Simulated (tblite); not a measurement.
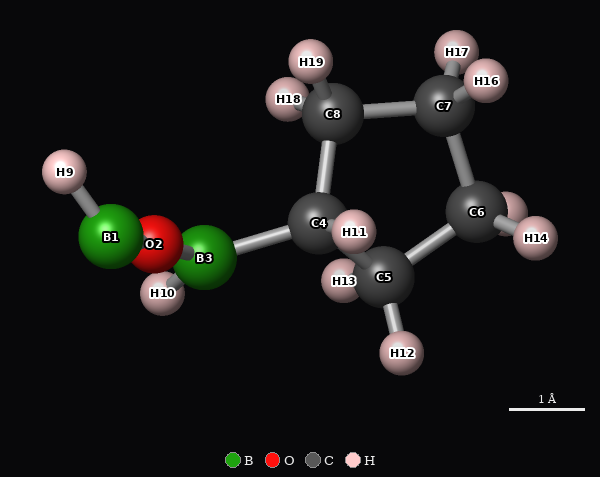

Figure 1. The input geometry (ball-and-stick view, seen at a tilt; atoms are numbered from 1 in the order of the input). Bond lengths as drawn: B–C 1.60 Å, B–H 1.16 to 1.18 Å, B–O 1.26 to 1.32 Å, C–C 1.53 to 1.54 Å and C–H 1.09 to 1.10 Å.

**C5H11B2O: frequency calculation**

The run: frequency calculation of C5H11B2O, multiplicity 2. Method and program: GFN2-xTB harmonic vibrations, gas phase (tblite 0.8.0).

It belongs to a series of runs on one base structure; here: H removed from B.

Input file:
```
{"job": {"kind": "ir", "xc": "GFN2-xTB", "basis": "xTB"}, "charge": 0, "multiplicity": 2}
B      3.937265     0.315434    -0.314918
O      2.843358    -0.301329    -0.291636
B      1.669552    -0.911286    -0.357770
C      0.333863    -0.023481    -0.327676
C     -0.901972    -0.654662    -0.977459
C     -2.083282     0.176606    -0.460941
C     -1.617079     0.777959     0.878336
C     -0.190374     0.258667     1.092302
H      4.637466     0.671317     0.544916
H      1.652005    -2.087939    -0.426522
H      0.513610     0.948429    -0.804730
H     -0.844231    -0.658715    -2.065427
H     -0.994136    -1.688434    -0.640458
H     -2.324386     0.970213    -1.169059
H     -2.975580    -0.436616    -0.339850
H     -1.615790     1.867296     0.823603
H     -2.270610     0.490196     1.701488
H     -0.212236    -0.674197     1.658754
H      0.432751     0.969792     1.634390
```

The first line tells a small driver script what to run in tblite; the rest is the geometry in Å.

Machine: 1 CPU thread, shared host.

Run as:
```bash
OMP_NUM_THREADS=1 python <driver script> task.json out
```

Log:
```
mode    cm-1     km/mol
  1      -4.4      0.31
  2      39.2      0.00
  3      96.6      0.04
  4     165.9      0.27
  5     220.3      0.12
  6     298.6      4.93
  7     359.9      0.13
  8     367.5      2.73
  9     536.7     10.97
 10     560.4     12.88
 11     620.3      0.37
 12     685.9     33.42
 13     717.3    146.55
 14     801.0      2.22
 15     839.8      1.21
 16     891.0      4.68
 17     959.2      1.40
 18     988.6      3.34
 19     995.0      0.94
 20    1002.2     17.25
 21    1010.5      5.29
 22    1017.3      1.43
 23    1105.6      6.69
 24    1118.1      6.25
 25    1130.3     25.11
 26    1182.2     52.67
 27    1187.8      0.63
 28    1209.7     12.27
 29    1219.8      2.87
 30    1263.8      6.01
 31    1273.8      5.46
 32    1307.2      0.14
 33    1313.4      0.58
 34    1320.6      2.00
 35    1335.4      6.39
 36    1485.0      0.02
 37    1497.1      0.03
 38    1498.6      0.04
 39    1515.8      0.14
 40    1611.6     51.33
 41    2553.1    152.61
 42    2631.0    209.08
 43    2905.3     48.64
 44    2965.4      3.04
 45    2973.8     19.44
 46    2979.8      2.01
 47    2993.2     25.07
 48    2995.4    128.55
 49    2999.4     73.15
 50    3003.1    123.21
 51    3008.5     65.31
```

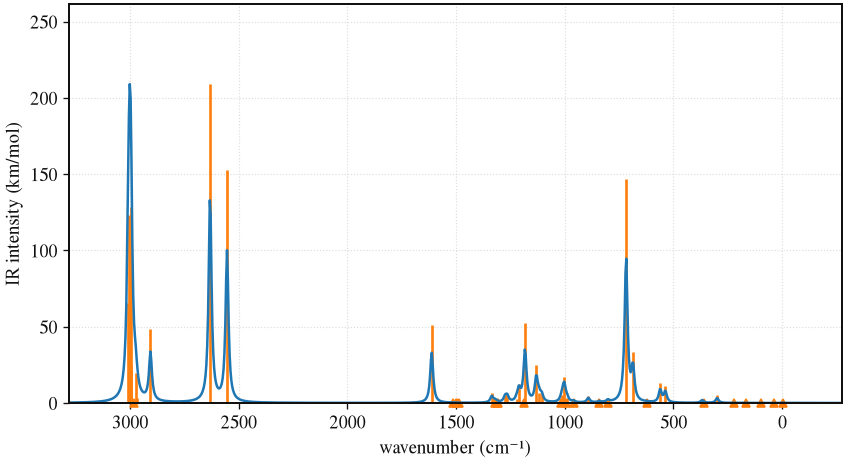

Figure 2. Harmonic infrared spectrum, unscaled: sticks (degenerate modes added up, dark ones marked on the axis) with a Lorentzian envelope of 16 cm⁻¹ full width, scaled to the tallest stick. 51 modes from 4i to 3008 cm⁻¹, none imaginary beyond the noise of the force constants (under 8i cm⁻¹). The strongest line is at 2631 cm⁻¹ (209 km/mol).

Results in brief:

| quantity | value |
| --- | --- |
| outcome | converged |
| total energy | −622.3326 eV |
| zero-point energy | 98.2930 kcal/mol |
| wall time | 0.65 s |
| peak memory | 0.17 GiB |

Hardware: one thread of Arm Neoverse V1. The machine was shared with other jobs.
